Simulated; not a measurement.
## Run report: Al3GaN4, geometry relaxation (part 1 of 2)

Al3GaN4 (P1, 16 atoms in the cell), computed with DFT PBE, scalar-relativistic, plane waves, PAW, no spin polarisation.

The structure was made by swapping elements on the sites of another compound; it need not be a known phase. It belongs to a series of runs on one base structure; here: 2 Al and 2 Ga atoms exchanged at random in the cell repeated 2 times. Figures and captions count atoms from 1; the log counts them from 0 in places.

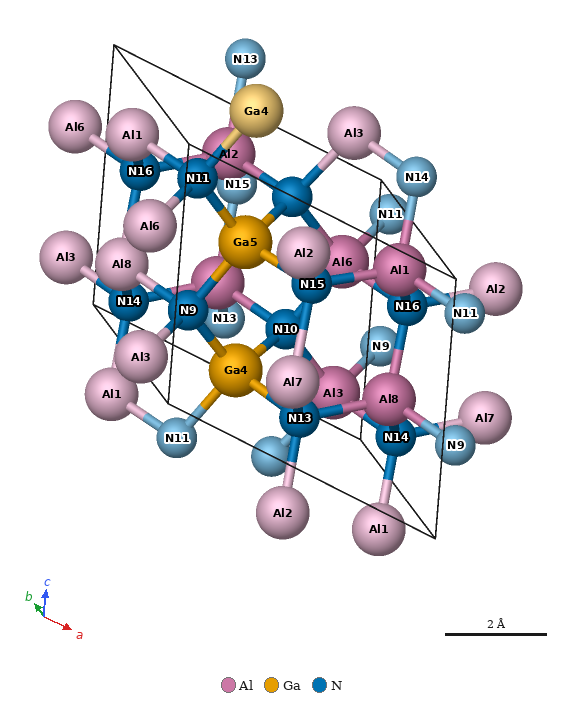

*The input geometry (ball-and-stick view of the cell of the calculation, seen slightly off an axis; neighbours outside the cell are drawn fainter; atoms are numbered from 1 in the order of the input).*

Near neighbours in the crystal (not all of them lie inside the picture): Al has 4 N at 1.88 to 1.99 Å; Ga has 4 N at 1.88 to 1.95 Å; N has 2 Al at 1.90 to 1.97 Å and 2 Ga at 1.89 to 1.93 Å; N has 3 Al at 1.88 to 1.99 Å and 1 Ga at 1.88 to 1.95 Å; N has 4 Al at 1.88 to 1.96 Å.

**Input**
```yaml
crystal:
  lattice:
    - [-5.0830036569, 3.151055961, 0.0001787475]
    - [5.0830036569, 3.151055961, -0.0001787475]
    - [0.0035781494, -3.151055961, -5.4553981677]
  atoms:
    - { symbol: Al, position: [0.9169497116, 0.4132741257, 0.8350340242] }
    - { symbol: Al, position: [0.4179994966, 0.9140271049, 0.8304147168] }
    - { symbol: Al, position: [0.8375588444, 0.826636418, 0.1626412259] }
    - { symbol: Ga, position: [0.3349304495, 0.3406459358, 0.1724413006] }
    - { symbol: Ga, position: [0.3308282204, 0.334013844, 0.6664632274] }
    - { symbol: Al, position: [0.8341396547, 0.8335091181, 0.6624514355] }
    - { symbol: Al, position: [0.4151441435, 0.9106918439, 0.3339146237] }
    - { symbol: Al, position: [0.9165541951, 0.4135619238, 0.3357967216] }
    - { symbol: "N", position: [0.1105077431, 0.219747757, 0.3332253532] }
    - { symbol: "N", position: [0.6159063456, 0.721268933, 0.3318889359] }
    - { symbol: "N", position: [0.1107552502, 0.2339961905, 0.8363404282] }
    - { symbol: "N", position: [0.6025093832, 0.7234995671, 0.8338203655] }
    - { symbol: "N", position: [0.5188993007, 0.1421005396, 0.1622567548] }
    - { symbol: "N", position: [0.0187853428, 0.6387535374, 0.1595388215] }
    - { symbol: "N", position: [0.5269467349, 0.1514278653, 0.6787560165] }
    - { symbol: "N", position: [0.0205709493, 0.6338318005, 0.6660992598] }
  symmetry: { detect: false }
basis:
  ecutwfc: 420
kpoints:
  mp_grid: { grid: [3, 3, 3], shift: [0.0, 0.0, 0.0] }
hamiltonian:
  xc: pbe
scf:
  occupations: { method: gaussian, width: 0.1 }
  lower_state_search: "off"
output:
  forces: true
  stress: true
  eigenvalues: true
relax:
  adjacent_minimum: "off"
  f_tol: 0.04
  max_steps: 50
  cell: { stress_tol: 0.3 }
```

Run on 4 threads of Arm Neoverse V1, 24 GiB of memory available, shared host.

Command:
```bash
dft run input.yaml --threads 4 --pin off --max-ram 9216MiB --backend cpu --events-out ev --progress --plain --runs-dir out
```

**Output**
```
Engine: dft, aarch64-unknown-linux-gnu
Pseudopotentials: kind: paw
Pseudopotential: Al, paw, valence charge 3, recommended cutoff 420 eV (normal), Al.paw
Pseudopotential: Ga, paw, valence charge 13, recommended cutoff 420 eV (normal), Ga.paw
Pseudopotential: N, paw, valence charge 5, recommended cutoff 420 eV (normal), N.paw
Functional definition: PBE
  parameter kappa = 0.804
  parameter beta = 0.06672455060314922
  exchange = pbe_x(kappa = kappa, mu = beta*pi^2/3)
  correlation = pbe_c(beta = beta)
Crystal: 16 atoms, lattice volume = 174.756 Å³
Basis set: ecut = 420 eV, 3389 PW (Γ), exchange–correlation on 80×80×90 points (8 copies of the dense FFT grid, shifted against one another)
Bands: 58, of which v1, the nominal top of the filled ones, is band 42 counted from 1 (41 counted from 0)
Symmetry: 1 space group operations
k-points: 14 of 27 (time reversal used)
Non-local potential: Al, projectors of the file, l = 0: 2, l = 1: 2, l = 2: 1
Non-local potential: Ga, projectors of the file, l = 0: 2, l = 1: 2, l = 2: 3, l = 3: 1
Non-local potential: N, projectors of the file, l = 0: 2, l = 1: 2, l = 2: 1
PAW form: soft (Blöchl's): semilocal exchange-correlation on the pseudo side does not see the compensation charge
PAW one-centre angular grid: Al, 110 points (default); XC on 64 Gauss nodes
PAW one-centre angular grid: Ga, 590 points (default); XC on 64 Gauss nodes
PAW one-centre angular grid: N, 110 points (default); XC on 64 Gauss nodes
Initial density: superposition of atomic densities (neutral atoms: chi_scale 0, normalization atom), corrected by the library's trained network
Initial wavefunctions: pseudopotential atomic-orbital guess
Functional: x = pbe(κ = 0.804, μ = 0.2195149727645171), c = pbe(β = 0.06672455060314922)
SCF iter   1: F=—  HF=-13880.714272 eV  |F-HF|=—  |Δ(HF+E_count)|=         —  Δρ=1.38e-3  dr2=6.68e-3  ethr=1.77e-3  ⟨swp⟩=6.7  Hψ=3620  notcnv=0  defer=17
preconditioner: auto → Resta (q_TF=auto, 2.415 Å⁻¹)  ε∞=4.1  [insulator: Δε(μ)=3.293 eV  Ē_g=14.565 eV  σ=0.100 eV  W_gap=1.00  n_scr=44 (ndim 8)  ℏωp=25.7 eV  f_vac=0.000  D(μ)=0.00/eV (n_scr^D=0)  ε∞_Penn≈4.1]
SCF iter   2: F=—  HF=-13880.713439 eV  |F-HF|=—  |Δ(HF+E_count)|=   8.32e-4  Δρ=7.80e-4  dr2=1.48e-3  ethr=7.95e-6  ⟨swp⟩=2.1  Hψ=1523  notcnv=0  defer=20
SCF iter   3: F=—  HF=-13880.713400 eV  |F-HF|=—  |Δ(HF+E_count)|=   3.91e-5  Δρ=2.97e-4  dr2=3.83e-4  ethr=1.77e-6  ⟨swp⟩=2.9  Hψ=1312  notcnv=0  defer=20
SCF iter   4: F=—  HF=-13880.713329 eV  |F-HF|=—  |Δ(HF+E_count)|=   7.16e-5  Δρ=8.50e-5  dr2=1.67e-5  ethr=4.56e-7  ⟨swp⟩=3.1  Hψ=1264  notcnv=0  defer=20
SCF iter   5: F=—  HF=-13880.713282 eV  |F-HF|=—  |Δ(HF+E_count)|=   4.69e-5  Δρ=4.68e-5  dr2=3.16e-6  ethr=1.99e-8  ⟨swp⟩=2.0  Hψ=1271  notcnv=0  defer=20
SCF iter   6: F=—  HF=-13880.713281 eV  |F-HF|=—  |Δ(HF+E_count)|=   5.90e-7  Δρ=1.45e-5  dr2=2.99e-7  ethr=3.76e-9  ⟨swp⟩=2.0  Hψ=1271  notcnv=0  defer=20
SCF iter   7: F=-13880.713281 eV  HF=-13880.713281 eV  |F-HF|=1.22e-8  |Δ(HF+E_count)|=   8.77e-8  Δρ=4.83e-6  dr2=3.36e-8  ethr=1.19e-10  ⟨swp⟩=12.7  Hψ=3741  notcnv=0
SCF 1 converged in 7 iterations: F = -13880.713281 eV  dr2 = 3.36e-8
  greatest PAW one-centre occupation: 0.996 electrons in one spin orbital (limit 2), on the Ga atom at site 4 (counted from 0), in its partial waves of l = 2
relax step   1: F+E_penalty+E_count = -13880.71328133 eV  Δ(F+E_penalty+E_count) = +0.000e0 eV  max|allowed force component| = 1.615e0 eV/Å  Δτ_max = 0.0000 Å  P = +0.874 GPa  Ω = 174.756 Å³  (7 SCF iters, dr2 threshold 1.00e-7 eV, accepted)
Crystal: 16 atoms, lattice volume = 174.940 Å³
Initial density: handed on by an earlier stage of this run
Initial wavefunctions: those handed on with the density
iter 1 solved again at ethr=1.03e-4 eV; its pass at ethr=3.10e-3 eV (dr2=8.68e-2 eV) is discarded
SCF iter   1: F=—  HF=-13881.176363 eV  |F-HF|=—  |Δ(HF+E_count)|=         —  Δρ=7.35e-3  dr2=8.93e-2  ethr=1.03e-4  ⟨swp⟩=2.4  Hψ=3552  notcnv=0
preconditioner: auto → Resta (q_TF=auto, 2.414 Å⁻¹)  ε∞=4.1  [insulator: Δε(μ)=3.335 eV  Ē_g=14.546 eV  σ=0.100 eV  W_gap=1.00  n_scr=44 (ndim 8)  ℏωp=25.7 eV  f_vac=0.000  D(μ)=0.00/eV (n_scr^D=0)  ε∞_Penn≈4.1]
SCF iter   2: F=—  HF=-13881.152487 eV  |F-HF|=—  |Δ(HF+E_count)|=   2.39e-2  Δρ=3.44e-3  dr2=1.91e-2  ethr=1.03e-4  ⟨swp⟩=2.0  Hψ=1148  notcnv=0
SCF iter   3: F=—  HF=-13881.147300 eV  |F-HF|=—  |Δ(HF+E_count)|=   5.19e-3  Δρ=8.82e-4  dr2=1.16e-3  ethr=2.27e-5  ⟨swp⟩=2.0  Hψ=1206  notcnv=0
SCF iter   4: F=—  HF=-13881.147165 eV  |F-HF|=—  |Δ(HF+E_count)|=   1.35e-4  Δρ=2.62e-4  dr2=1.72e-4  ethr=1.38e-6  ⟨swp⟩=2.0  Hψ=1389  notcnv=0
SCF iter   5: F=—  HF=-13881.147151 eV  |F-HF|=—  |Δ(HF+E_count)|=   1.41e-5  Δρ=1.03e-4  dr2=2.16e-5  ethr=2.05e-7  ⟨swp⟩=2.0  Hψ=1283  notcnv=0
SCF iter   6: F=—  HF=-13881.147144 eV  |F-HF|=—  |Δ(HF+E_count)|=   6.62e-6  Δρ=3.13e-5  dr2=1.93e-6  ethr=2.57e-8  ⟨swp⟩=2.0  Hψ=1391  notcnv=0
SCF iter   7: F=-13881.147144 eV  HF=-13881.147144 eV  |F-HF|=1.84e-7  |Δ(HF+E_count)|=   2.86e-7  Δρ=1.27e-5  dr2=3.16e-7  ethr=1.90e-9  ⟨swp⟩=9.9  Hψ=3717  notcnv=0
SCF 2 converged in 7 iterations: F = -13881.147144 eV  dr2 = 3.16e-7
  greatest PAW one-centre occupation: 0.995 electrons in one spin orbital (limit 2), on the Ga atom at site 3 (counted from 0), in its partial waves of l = 2
relax step   2: F+E_penalty+E_count = -13881.14714412 eV  Δ(F+E_penalty+E_count) = -4.339e-1 eV  max|allowed force component| = 7.579e-1 eV/Å  Δτ_max = 0.0675 Å  P = +0.013 GPa  Ω = 174.940 Å³  energy of the carried Pulay correction = -5.664e-4 eV  (7 SCF iters, dr2 threshold 1.60e-6 eV, accepted)
Crystal: 16 atoms, lattice volume = 174.655 Å³
iter 1 solved again at ethr=7.10e-5 eV; its pass at ethr=3.10e-3 eV (dr2=5.97e-2 eV) is discarded
SCF iter   1: F=—  HF=-13881.282207 eV  |F-HF|=—  |Δ(HF+E_count)|=         —  Δρ=5.33e-3  dr2=6.12e-2  ethr=7.10e-5  ⟨swp⟩=2.2  Hψ=3441  notcnv=0
preconditioner: auto → Resta (q_TF=auto, 2.415 Å⁻¹)  ε∞=4.1  [insulator: Δε(μ)=3.357 eV  Ē_g=14.556 eV  σ=0.100 eV  W_gap=1.00  n_scr=44 (ndim 8)  ℏωp=25.8 eV  f_vac=0.000  D(μ)=0.00/eV (n_scr^D=0)  ε∞_Penn≈4.1]
SCF iter   2: F=—  HF=-13881.264944 eV  |F-HF|=—  |Δ(HF+E_count)|=   1.73e-2  Δρ=2.50e-3  dr2=1.25e-2  ethr=7.10e-5  ⟨swp⟩=2.0  Hψ=1148  notcnv=0
SCF iter   3: F=—  HF=-13881.261180 eV  |F-HF|=—  |Δ(HF+E_count)|=   3.76e-3  Δρ=6.00e-4  dr2=5.41e-4  ethr=1.49e-5  ⟨swp⟩=2.1  Hψ=1192  notcnv=0
SCF iter   4: F=—  HF=-13881.261183 eV  |F-HF|=—  |Δ(HF+E_count)|=   3.41e-6  Δρ=2.01e-4  dr2=6.31e-5  ethr=6.44e-7  ⟨swp⟩=2.0  Hψ=1391  notcnv=0
SCF iter   5: F=—  HF=-13881.261185 eV  |F-HF|=—  |Δ(HF+E_count)|=   1.90e-6  Δρ=6.51e-5  dr2=7.41e-6  ethr=7.51e-8  ⟨swp⟩=2.6  Hψ=1529  notcnv=0
SCF iter   6: F=-13881.261184 eV  HF=-13881.261184 eV  |F-HF|=6.49e-8  |Δ(HF+E_count)|=   1.48e-6  Δρ=1.93e-5  dr2=6.42e-7  ethr=1.90e-9  ⟨swp⟩=9.6  Hψ=3957  notcnv=0
SCF 3 converged in 6 iterations: F = -13881.261184 eV  dr2 = 6.42e-7
relax step   3: F+E_penalty+E_count = -13881.26118394 eV  Δ(F+E_penalty+E_count) = -1.140e-1 eV  max|allowed force component| = 4.438e-2 eV/Å  Δτ_max = 0.0424 Å  P = +0.117 GPa  Ω = 174.655 Å³  energy of the carried Pulay correction = +3.121e-4 eV  (6 SCF iters, dr2 threshold 1.60e-6 eV, accepted)
Crystal: 16 atoms, lattice volume = 174.767 Å³
iter 1 solved again at ethr=3.35e-7 eV; its pass at ethr=3.10e-3 eV (dr2=2.81e-4 eV) is discarded
SCF iter   1: F=—  HF=-13881.261121 eV  |F-HF|=—  |Δ(HF+E_count)|=         —  Δρ=6.02e-4  dr2=2.90e-4  ethr=3.35e-7  ⟨swp⟩=2.9  Hψ=3177  notcnv=0
preconditioner: auto → Resta (q_TF=auto, 2.415 Å⁻¹)  ε∞=4.1  [insulator: Δε(μ)=3.335 eV  Ē_g=14.563 eV  σ=0.100 eV  W_gap=1.00  n_scr=44 (ndim 8)  ℏωp=25.7 eV  f_vac=0.000  D(μ)=0.00/eV (n_scr^D=0)  ε∞_Penn≈4.1]
SCF iter   2: F=—  HF=-13881.261044 eV  |F-HF|=—  |Δ(HF+E_count)|=   7.71e-5  Δρ=2.78e-4  dr2=5.71e-5  ethr=3.35e-7  ⟨swp⟩=3.0  Hψ=1417  notcnv=0
SCF iter   3: F=—  HF=-13881.261194 eV  |F-HF|=—  |Δ(HF+E_count)|=   1.50e-4  Δρ=4.82e-5  dr2=3.55e-6  ethr=6.80e-8  ⟨swp⟩=2.4  Hψ=1419  notcnv=0
SCF iter   4: F=—  HF=-13881.261194 eV  |F-HF|=—  |Δ(HF+E_count)|=   4.40e-7  Δρ=1.68e-5  dr2=5.27e-7  ethr=4.22e-9  ⟨swp⟩=2.0  Hψ=1223  notcnv=0
SCF iter   5: F=—  HF=-13881.261194 eV  |F-HF|=—  |Δ(HF+E_count)|=   8.27e-8  Δρ=9.54e-6  dr2=1.36e-7  ethr=1.47e-10  ⟨swp⟩=7.0  Hψ=3222  notcnv=0
SCF iter   6: F=-13881.261194 eV  HF=-13881.261194 eV  |F-HF|=2.82e-9  |Δ(HF+E_count)|=   3.10e-8  Δρ=1.47e-6  dr2=4.01e-9  ethr=1.47e-10  ⟨swp⟩=4.0  Hψ=2268  notcnv=0
SCF 4 converged in 6 iterations: F = -13881.261194 eV  dr2 = 4.01e-9
relax step   4: F+E_penalty+E_count = -13881.26119443 eV  Δ(F+E_penalty+E_count) = -1.049e-5 eV  max|allowed force component| = 3.430e-3 eV/Å  Δτ_max = 0.0038 Å  P = -0.008 GPa  Ω = 174.767 Å³  energy of the carried Pulay correction = -3.125e-5 eV  (6 SCF iters, dr2 threshold 1.23e-7 eV, accepted)
Initial wavefunctions: pseudopotential atomic-orbital guess (no wavefunctions were taken with the density)
iter 1 solved again at ethr=5.15e-8 eV; its pass at ethr=3.10e-3 eV (dr2=4.33e-5 eV) is discarded
SCF iter   1: F=—  HF=-13881.260954 eV  |F-HF|=—  |Δ(HF+E_count)|=         —  Δρ=3.72e-5  dr2=8.47e-8  ethr=5.15e-8  ⟨swp⟩=3.2  Hψ=5885  notcnv=0
preconditioner: auto → Resta (q_TF=auto, 2.415 Å⁻¹)  ε∞=4.1  [insulator: Δε(μ)=3.336 eV  Ē_g=14.564 eV  σ=0.100 eV  W_gap=1.00  n_scr=44 (ndim 8)  ℏωp=25.7 eV  f_vac=0.000  D(μ)=0.00/eV (n_scr^D=0)  ε∞_Penn≈4.1]
SCF iter   2: F=—  HF=-13881.261131 eV  |F-HF|=—  |Δ(HF+E_count)|=   1.77e-4  Δρ=1.87e-5  dr2=2.14e-8  ethr=1.01e-10  ⟨swp⟩=2.1  Hψ=1401  notcnv=0
SCF iter   3: F=-13881.261137 eV  HF=-13881.261136 eV  |F-HF|=1.04e-6  |Δ(HF+E_count)|=   4.41e-6  Δρ=8.19e-6  dr2=4.53e-9  ethr=6.86e-12  ⟨swp⟩=8.8  Hψ=2901  notcnv=0
SCF 5 converged in 3 iterations: F = -13881.261137 eV  dr2 = 4.53e-9
relax step   5: F+E_penalty+E_count = -13881.26113674 eV  Δ(F+E_penalty+E_count) = +5.769e-5 eV  max|allowed force component| = 3.406e-3 eV/Å  Δτ_max = 0.0000 Å  P = -0.002 GPa  Ω = 174.767 Å³  stress off target by 2.37e-2 GPa  SCF on the basis re-selected at this cell (its energy is not comparable with the rows above)  (3 SCF iters)
```

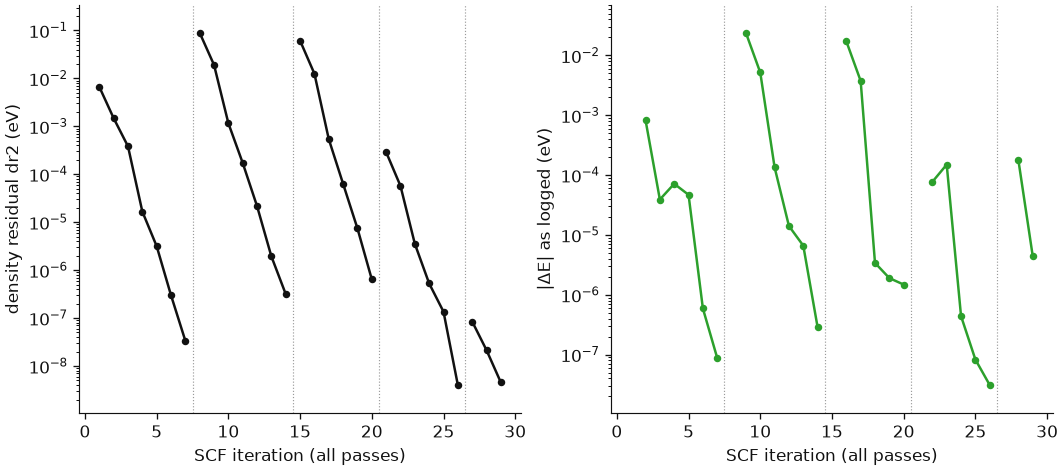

*Convergence of the self-consistent field: density residual dr2 and size of the energy change against the SCF iteration. The dotted lines part the SCF passes of the relaxation: geometry steps, rejected trials and re-solves on a re-selected basis.*

The 5 passes take 3 to 7 iterations each, 29 in all.

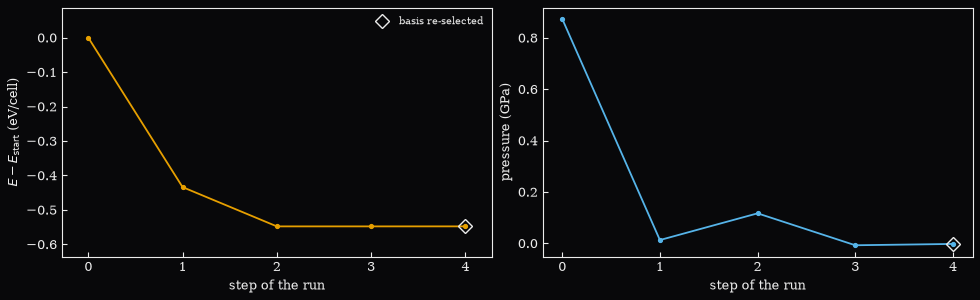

*Progress of the relaxation, step by step (the first geometry is step 0 here and step 1 in the log).*

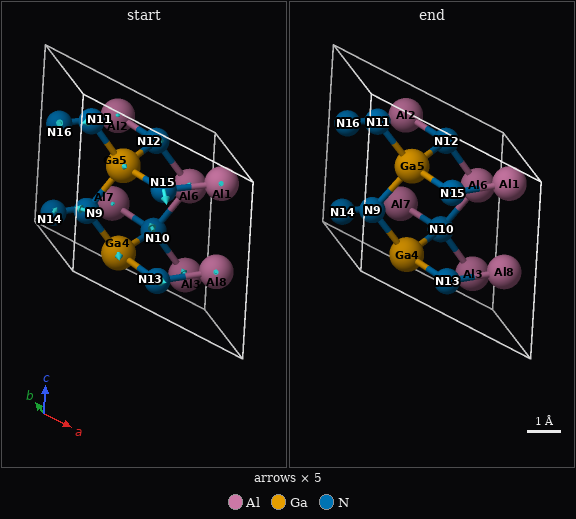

*Before (left) and after (right) the relaxation, at one scale (ball-and-stick view of the cell of the calculation, seen slightly off an axis). The teal arrows give the displacements, magnified 5 times.*

The largest move relative to the cell is that of N15, 0.11 Å. By element the largest moves are N 0.11 Å, Ga 0.06 Å, Al 0.05 Å. The drawn cell changes at constant volume: a = b 5.980 → 5.979 Å (0.0 %), c 6.300 → 6.304 Å (+0.1 %). Distances before and after: Al7–N15 1.993 → 1.907 Å, Ga4–N10 1.875 → 1.961 Å, Al7–N10 1.984 → 1.915 Å, Al6–N12 1.967 → 1.903 Å. Among the angles that change: N11–Al1–N15 111.3° → 105.4°, Al2–N15–Al7 106.8° → 111.5°, N12–Al2–N15 111.2° → 106.9°. The space group (tolerance 0.01 Å) goes from P1 (No. 1) to Cm (No. 8). Over 3 geometry steps the energy falls by 0.548 eV per cell of the calculation. The largest force component goes from 1.6 to 0.0034 eV/Å. The pressure goes from 0.87 to 0.00 GPa. A last SCF at the same geometry on a re-selected plane-wave basis shifts the energy by +0.1 meV per cell of the calculation. (Atoms are counted from 1 in the order of the input.)

Time and hardware: the PBE cell relaxation behind this (16 atoms in its input) took 23 s on 4 threads of Arm Neoverse V1. The machine was shared, and the program was a development build.
